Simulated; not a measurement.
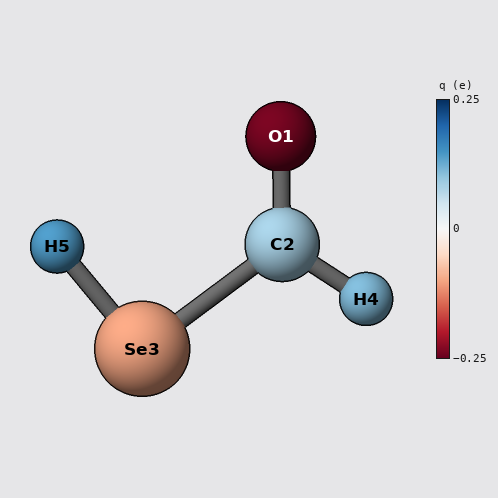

Atoms are coloured by their Mulliken charges. Computed geometry: PBE0-D4/def2-TZVP optimisation. No frequency run is at hand to confirm it as a minimum. Method: RKS PBE0-D4/def2-TZVP.

Give the Mulliken charges atom by atom.

```
atom  value (e)
  O1      −0.24
  C2       0.08
 Se3      −0.10
  H4       0.11
  H5       0.14
```

Mulliken values depend strongly on the basis set and can even reverse the polarity of a bond.

Time and hardware: the PBE0-D4/def2-TZVP relaxation behind this (5 atoms in its input) took 13 s of wall time on 2 threads of Arm Neoverse V2. The host was shared with other jobs. The program was a development build.
